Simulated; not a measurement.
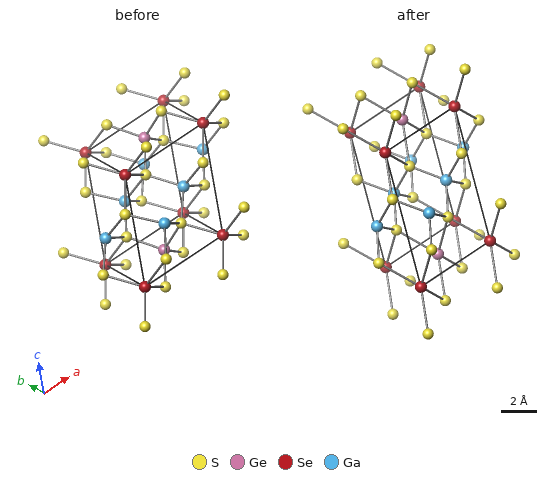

The structure of solid Ga₂GeSeS₄ (a generated structure, set up in I-42m) before (left) and after (right) a relaxation, at one scale.

A ball-and-stick model of the cell of the calculation, seen slightly off an axis.

The start is a swapped structure.

These are results of DFT, PAW plane waves, PBE, not measurements. (plane-wave cutoff 420 eV; k-point mesh 5 × 5 × 5; occupations cold; smearing width 0.0318 eV; no spin polarisation; cell and atoms relaxed; force threshold 0.03 eV/Å; at most 60 steps)

Summarise the run.

The largest moves relative to the cell, 0.28 Å, are those of S atoms. Ge and Ga and Se stay in place. The drawn cell changes as follows: a = b 5.630 → 4.999 Å (−11.2 %), c 6.715 → 8.129 Å (+21.0 %), α 65.2° → 72.1°, β 65.2° → 72.1°; the volume changes by +6.7 %. Near-neighbour distances that change, for instance: Ge–S 2.336 → 2.801 Å, S–Se 2.567 → 2.828 Å, Ga–S 2.368 → 2.298 Å. Among the angles between lasting bonds that change: S–Ge–S 104.6° → 77.1°, S–Ge–S 112.0° → 127.7°, S–Ga–S 114.8° → 100.5°. The space group stays I-42m (No. 121). The energy falls by 435 meV per atom in 13 accepted moves (16 points after the start). The largest force component goes from 0.61 to 0.00021 eV/Å. Pressure: 10.83 GPa at the start and 0.00 GPa at the end. The line search rejected the trial step at point 13 of the run, counted from 0. At 2 points the geometry stayed and the basis and grid were re-selected for the new cell (energy shift of 32.0 meV per atom at most each time).

The run behind this (8 atoms in its input) took 1.8 min of wall time on 2 threads of Intel Xeon 6975P-C (Granite Rapids). Command: `dft run input.yaml --threads 2 --pin off --max-ram 3584MiB --backend cpu --events-out ev --progress --plain --runs-dir out`. The host was shared, so the time is rough. The program was a development build.
